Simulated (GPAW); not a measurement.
# Deformation density of ScS

ScS in the cubic space group Fm3̄m; a = 5.215 Å. The map shows the electron density less that of free, spherical, neutral atoms set at the same places, in a plane through a Sc atom and its nearest S neighbour. It comes from a PBE density from GPAW (a 450 eV cutoff and 6 × 6 × 6 k-points). The cell and the atoms were relaxed with PBE first. Red marks more electrons than in the free atoms, blue fewer; grey discs hide the 0.65 Å about each nucleus in or near the plane.

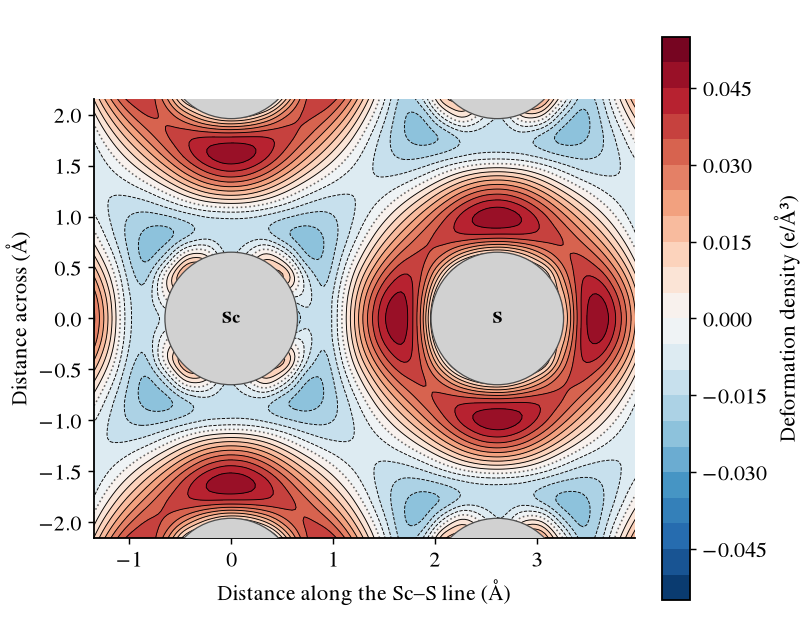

Sc and S are 2.61 Å apart. Along the line between them the deformation density peaks 0.97 Å from S, at 0.053 e/Å³; halfway it is 0.028 e/Å³. Summed over the region nearest to each atom, the charges are S −0.23 e and Sc +0.23 e (positive: electrons lost). Charges counted in this way are much smaller than oxidation numbers. In the whole cell, more than half an ångström from the nuclei, the deformation density runs from −0.050 to 0.053 e/Å³.

Values given without a source come from calculations.

Cost of the run (GPAW, SCF and density, PBE, ScS, 2 atoms, k-mesh 6×6×6, cutoff 450 eV): 8.2 s of wall time on 4 MPI ranks of Arm Neoverse N1, shared host.
